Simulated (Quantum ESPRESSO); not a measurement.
# Energy of MnSi against its magnetic moment

MnSi in the cubic space group P2₁3, a = 4.558 Å. The total spin moment was held at a series of values (the cell holds 8 atoms), computed with PBE in Quantum ESPRESSO (a plane-wave cutoff of 544 eV and 6 × 6 × 6 k-points). The second plot shows the slope dE/dM, which is the magnetic field needed to hold each moment (1 meV/μB is 17.3 T). Energies count from the state without a moment.

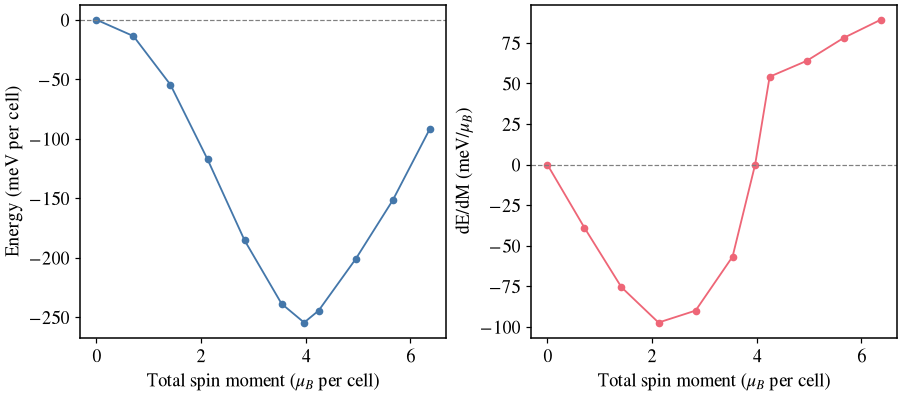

The curve falls from the start: without spin the crystal is unstable towards a moment, as by Stoner's criterion. A run with a free moment settles at 3.97 μB per cell, where the slope vanishes. The lowest point of the curve is 255 meV below the state without spin. Holding 6.37 μB would take about 1500 T. Only uniform moments are compared here; antiferromagnetic orders would need separate runs.

Measured cost of this study's runs, whether or not they are used above (Quantum ESPRESSO's pw.x, SCF, PBE, spin-polarised, MnSi, 8 atoms, k-mesh 6×6×6, cutoff 544.2 eV): 11 runs, 40 to 92 s each, on 4 MPI ranks of Arm Neoverse V2, shared host.

[This study's Quantum ESPRESSO runs used version 7.5.]
